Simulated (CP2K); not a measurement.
# CH3BO (Borane carbonyl): B3LYP/6-31G(d) (spherical functions)

What is the vertical ionisation energy of CH3BO (Borane carbonyl) at B3LYP/6-31G* (spherical functions)? 

The results are computed with CP2K 2026.2.

## Step 1: The structure to begin with

CH3BO: 6 atoms, total charge 0, spin state singlet. As SMILES, `[BH3-]C#[O+]`. The coordinates come from a PBE0-D4/def2-TZVP relaxation.

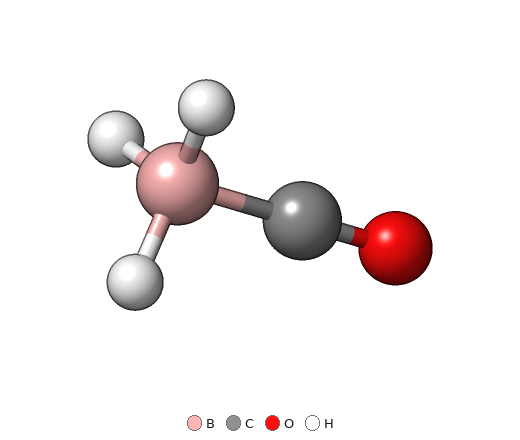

Viewed from a chosen angle; boron pink, carbon grey, oxygen red, hydrogen white.

## Step 2: A single-point energy at B3LYP/6-31G(d) (spherical functions)

run.inp

```
&global
    project_name run
    run_type ENERGY
    print_level MEDIUM
&end global

&force_eval
    method Quickstep
    &dft
        basis_set_file_name ./6_31gs.basis
        potential_file_name POTENTIAL
        &qs
            method GAPW
            eps_default 1.0E-10
        &end qs
        &mgrid
            cutoff 280
            rel_cutoff 50
            ngrids 4
        &end mgrid
        &poisson
            periodic NONE
            poisson_solver MULTIPOLE
        &end poisson
        &scf
            scf_guess ATOMIC
            eps_scf 1.0E-07
            max_scf 150
            added_mos 3
            &diagonalization
                algorithm STANDARD
            &end diagonalization
            &mixing
                method DIRECT_P_MIXING
                alpha 0.4
            &end mixing
        &end scf
        &xc
            &xc_functional
                &hyb_gga_xc_b3lyp
                &end hyb_gga_xc_b3lyp
            &end xc_functional
            &hf
                fraction 0.2
                &screening
                    eps_schwarz 1.0E-10
                &end screening
                &memory
                    max_memory 1050
                &end memory
            &end hf
        &end xc
        &print
            &moments
                periodic F
                reference COM
                max_moment 1
            &end moments
            &mo ON
                energies T
                occupation_numbers T
                ndigits 6
                &each
                    qs_scf 0
                &end each
                add_last NUMERIC
            &end mo
            &lowdin ON
            &end lowdin
            &hirshfeld OFF
            &end hirshfeld
            &mo_molden ON
                ndigits 8
            &end mo_molden
        &end print
    &end dft
    &subsys
        &cell
            abc 9.5 10 9.1
            periodic NONE
        &end cell
        &coord
            UNIT bohr
            B     -0.5199770     0.7931747    -0.3777751
            C      0.9338649    -1.4280282     0.6788841
            O      2.0188322    -3.0824079     1.4670322
            H     -2.7158010     0.2299986    -0.0950910
            H      0.1314116     0.9167439    -2.5639804
            H      0.1516694     2.5704811     0.8909303
        &end coord
        &topology
            &center_coordinates
            &end center_coordinates
        &end topology
        &kind B
            basis_set 6-31Gs
            potential ALL
            lebedev_grid 194
            radial_grid 100
        &end kind
        &kind C
            basis_set 6-31Gs
            potential ALL
            lebedev_grid 194
            radial_grid 100
        &end kind
        &kind O
            basis_set 6-31Gs
            potential ALL
            lebedev_grid 194
            radial_grid 100
        &end kind
        &kind H
            basis_set 6-31Gs
            potential ALL
            lebedev_grid 194
            radial_grid 100
        &end kind
    &end subsys
&end force_eval
```

Command:

```
OMP_NUM_THREADS=1 cp2k.psmp -i run.inp > run.out 2>&1
```

Standard output:

```text
CP2K| version string:                                       CP2K version 2026.2
[...]
 GLOBAL| Method name                                                        CP2K
[...]
 GLOBAL| Run type                                                         ENERGY
[...]
 DFT| Spin restricted Kohn-Sham (RKS) calculation                            RKS
 DFT| Multiplicity                                                             1
[...]
 DFT| Charge                                                                   0
[...]
 FUNCTIONAL| HYB_GGA_XC_B3LYP:
[...]
 QS| Method:                                                                GAPW
[...]
 QS| Density cutoff [a.u.]:                                                140.0
[...]
 QS| Relative density cutoff [a.u.]:                                        25.0
[...]
                             - Atoms:                                          6
[...]
                             - Spherical basis functions:                     48
[...]
 Number of electrons:                                                         22
[...]
     1 P_Mix/Diag. 0.40E+00    2.6     0.74172921      -140.3881219206 -1.40E+02
[...]
    14 DIIS/Diag.  0.19E-06    1.1     0.00000010      -139.9678150948 -7.67E-13
  *** SCF run converged in    14 steps ***
[...]
  Overlap energy of the core charge distribution:               0.00002890277926
  Self energy of the core charge distribution:               -122.50662653233485
  Core Hamiltonian energy:                                    -18.88864303414962
  Hartree energy:                                              42.13363758704155
  Exchange-correlation energy:                                 -6.23271298752950
  Hartree-Fock Exchange energy:                                -3.65482098584666
[...]
                     Mulliken Population Analysis
 #  Atom  Element  Kind  Atomic population                           Net charge
       1     B        1          5.274506                             -0.274506
       2     C        2          5.563194                              0.436806
       3     O        3          8.180280                             -0.180280
       4     H        4          0.993968                              0.006032
       5     H        4          0.993930                              0.006070
       6     H        4          0.994122                              0.005878
 # Total charge                             22.000000                  0.000000
[...]
  Dipole moment [Debye]
    X=  0.7821357E+00 Y= -0.1198134E+01 Z=  0.5683771E+00  Total=      1.5395823
 ENERGY| Total FORCE_EVAL ( QS ) energy [hartree]           -139.967815094844696
[...]
```

Run time: 17 s. Hardware: 1 thread of Arm Neoverse V1, shared host; peak memory 0.52 GiB.

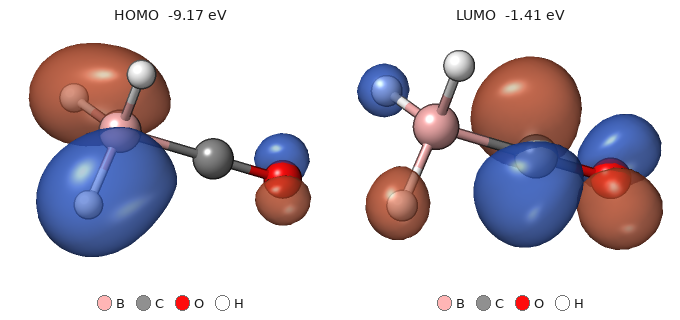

Frontier orbitals of this run, surfaces at ±0.2 Å^-3/2.

## Step 3: The doublet cation

molecule.xyz

```xyz
6

B     -0.275160     0.419730    -0.199910
C      0.494180    -0.755680     0.359250
O      1.068320    -1.631140     0.776320
H     -1.437140     0.121710    -0.050320
H      0.069540     0.485120    -1.356800
H      0.080260     1.360240     0.471460
```

gas.inp

```
&global
    project_name gas
    run_type ENERGY
    print_level MEDIUM
&end global

&force_eval
    method Quickstep
    &dft
        basis_set_file_name ./6_31gs.basis
        potential_file_name POTENTIAL
        charge 1
        multiplicity 2
        spin_polarized T
        &qs
            method GAPW
            eps_default 1.0E-10
        &end qs
        ! plane-wave cutoff in Ry
        &mgrid
            cutoff 280
            rel_cutoff 50
            ngrids 4
        &end mgrid
        ! cluster boundary conditions
        &poisson
            periodic NONE
            poisson_solver MULTIPOLE
        &end poisson
        ! SCF settings
        &scf
            scf_guess ATOMIC
            eps_scf 1.0E-06
            max_scf 40
            &ot ON
                minimizer DIIS
                preconditioner FULL_ALL
            &end ot
            &outer_scf
                eps_scf 1.0E-06
                max_scf 8
            &end outer_scf
        &end scf
        &xc
            &xc_functional
                &hyb_gga_xc_b3lyp
                &end hyb_gga_xc_b3lyp
            &end xc_functional
            ! exact exchange
            &hf
                fraction 0.2
                &screening
                    eps_schwarz 1.0E-10
                    screen_on_initial_p F
                &end screening
                &interaction_potential
                    potential_type COULOMB
                &end interaction_potential
                &memory
                    max_memory 1050
                &end memory
            &end hf
        &end xc
        &print
            &moments
                periodic F
                reference COM
                max_moment 1
            &end moments
            &mo_cubes
                nlumo 1
                nhomo -1
                write_cube F
            &end mo_cubes
            &lowdin ON
            &end lowdin
            &hirshfeld OFF
            &end hirshfeld
            &mo_molden ON
                ndigits 8
                nlumo 1
            &end mo_molden
        &end print
    &end dft
    &subsys
        &cell
            abc [angstrom] 9.5 10 9.1
            periodic NONE
        &end cell
        &topology
            coord_file_name molecule.xyz
            coord_file_format XYZ
            &center_coordinates
            &end center_coordinates
        &end topology
        &kind B
            basis_set 6-31Gs
            potential ALL
            lebedev_grid 194
            radial_grid 100
        &end kind
        &kind C
            basis_set 6-31Gs
            potential ALL
            lebedev_grid 194
            radial_grid 100
        &end kind
        &kind O
            basis_set 6-31Gs
            potential ALL
            lebedev_grid 194
            radial_grid 100
        &end kind
        &kind H
            basis_set 6-31Gs
            potential ALL
            lebedev_grid 194
            radial_grid 100
        &end kind
    &end subsys
&end force_eval
```

Command:

```
OMP_NUM_THREADS=1 cp2k.psmp -i gas.inp > gas.out 2>&1
```

Standard output:

```text
CP2K| version string:                                       CP2K version 2026.2
[...]
 GLOBAL| Method name                                                        CP2K
[...]
 GLOBAL| Run type                                                         ENERGY
[...]
 DFT| Spin unrestricted (spin-polarized) Kohn-Sham calculation               UKS
 DFT| Multiplicity                                                             2
[...]
 DFT| Charge                                                                   1
[...]
 FUNCTIONAL| HYB_GGA_XC_B3LYP:
[...]
 QS| Method:                                                                GAPW
[...]
 QS| Density cutoff [a.u.]:                                                140.0
[...]
 QS| Relative density cutoff [a.u.]:                                        25.0
[...]
                             - Atoms:                                          6
[...]
                             - Spherical basis functions:                     48
[...]
 Number of electrons:                                                         11
[...]
     1 OT DIIS     0.15E+00    3.4     0.33876839      -122.2874013912 -1.22E+02
[...]
    18 OT DIIS     0.15E+00    1.9     0.00000089      -139.5217646127 -1.53E-09
  *** SCF run converged in    18 steps ***
[...]
  Overlap energy of the core charge distribution:               0.00002890278286
  Self energy of the core charge distribution:               -122.50662653233485
  Core Hamiltonian energy:                                    -19.22606734770221
  Hartree energy:                                              42.55339454078919
  Exchange-correlation energy:                                 -5.94713882557835
  Hartree-Fock Exchange energy:                                -3.58800849533412
[...]
                     Mulliken Population Analysis
 #  Atom  Element  Kind  Atomic population (alpha,beta) Net charge  Spin moment
       1     B        1         2.798418     2.423162    -0.221580     0.375255
       2     C        2         2.713239     2.778628     0.508133    -0.065389
       3     O        3         4.062775     3.953408    -0.016183     0.109367
       4     H        4         0.533203     0.168905     0.297892     0.364298
       5     H        4         0.445802     0.339047     0.215151     0.106755
       6     H        4         0.446564     0.336850     0.216587     0.109714
 # Total charge and spin       11.000000    10.000000     1.000000     1.000000
[...]
  Dipole moment [Debye]
    X= -0.2218562E+01 Y=  0.2443368E+01 Z= -0.1159205E+01  Total=      3.4979738
[...]
 HOMO - LUMO gap [eV] :    1.796743
 ENERGY| Total FORCE_EVAL ( QS ) energy [hartree]           -139.521764612654863
[...]
```

Wall time 1.9 min (1 thread of Arm Neoverse V1, shared host); peak memory 0.63 GiB.

## Step 4: Results

At B3LYP/6-31G* (spherical functions):

| quantity | value |
| --- | --- |
| singlet CH3BO: total energy | -139.96782 Eh |
| singlet CH3BO: dipole moment | 1.54 D |
| singlet CH3BO: HOMO energy | -9.17 eV |
| singlet CH3BO: LUMO energy | -1.41 eV |
| singlet CH3BO: HOMO–LUMO gap | 7.76 eV |
| doublet cation: total energy | -139.52176 Eh |
| doublet cation: HOMO energy (highest over α and β) | -16.87 eV |
| doublet cation: LUMO energy (lowest over α and β) | -15.07 eV |
| doublet cation: ⟨S²⟩ | 0.758 |
| vertical ionisation energy (to the doublet cation) | 12.138 eV |

**Reading.** The vertical ionisation energy comes to 12.14 eV (1171 kJ/mol). −ε(HOMO) before ionisation, 9.17 eV, is 2.97 eV below this ionisation energy. Mulliken charges (singlet CH3BO) run from -0.27 on B1 to +0.44 on C2; they depend strongly on the basis. Mulliken charges (doublet cation) run from -0.22 on B1 to +0.51 on C2.
